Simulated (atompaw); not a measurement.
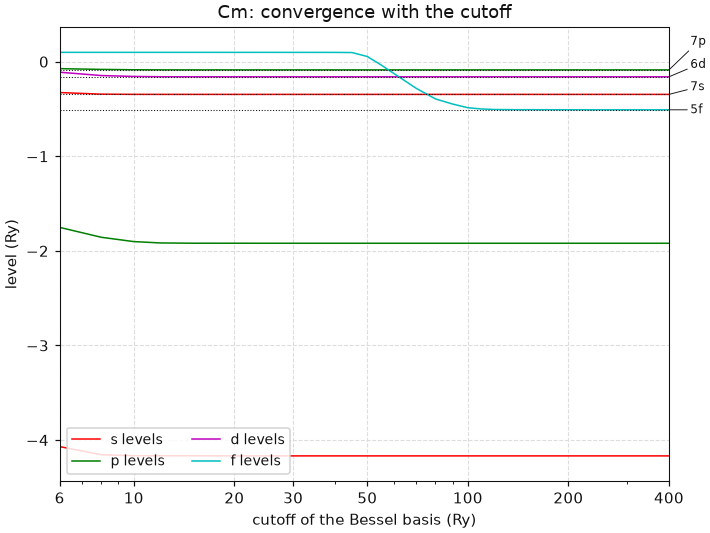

The pseudo-atom Hamiltonian at the reference potential is diagonalised in spherical Bessel functions (20 bohr box) up to the cutoff. Curves: the lowest levels of each channel that holds a bound state. Dotted lines: the all-electron valence levels.

```json
{
  "Element": "Cm (Z = 96)",
  "Generator": "atompaw 4.2.0.5",
  "Type": "PAW",
  "Functional": "LDA (PW92)",
  "Relativity": "scalar-relativistic",
  "Frozen core": "[Rn]",
  "Valence charge": "10",
  "Reference configuration": "5f7 6d1 7s2 7p0",
  "Partial waves": "7s (bound): rc 2.24 bohr; 7s channel at 0.25 Ry: rc 2.24 bohr; 7p (bound, empty): rc 2.24 bohr; 7p channel at 0.85 Ry: rc 2.24 bohr; 6d (bound): rc 2.24 bohr; 6d channel at 4.2 Ry: rc 2.24 bohr; 5f (bound): rc 0.86 bohr; 5f channel at 1.6 Ry: rc 0.86 bohr",
  "Local potential": "bessel scheme, radius 1.46 bohr",
  "Core correction": "smooth core density matched at 2.02 bohr",
  "Augmentation charge": "gaussian compensation charge, radius 2.02 bohr; PAW radius 2.24 bohr; waves and projectors: custom polynom gramschmidtortho"
}
```

Q: Check the spectrum for spurious states.

A: Ghost states below the valence levels: s at -56.7 eV, p at -26.1 eV. A ghost is a curve that settles on no dotted line: a bound state with no counterpart among the valence levels. The s ghost lies close to the 6s core level of the all-electron atom (-4.14 Ry), so the potential binds a state that should have stayed in the core. The p ghost lies close to the 6p core level of the all-electron atom (-1.92 Ry), so the potential binds a state that should have stayed in the core. In Ry: s -4.17, p -1.92.

Q: From which cutoff on does the ghost show?

A: The lowest s curve lies clearly below the lowest valence level of its channel already at the lowest cutoff, 6 Ry, and ends at -4.17 Ry.

Q: Read the all-electron valence levels.

A: 7s: -0.35 Ry; 7p: -0.09 Ry; 6d: -0.16 Ry; 5f: -0.51 Ry.

The atompaw run behind this took 19 s of wall time on one thread (processor not recorded).
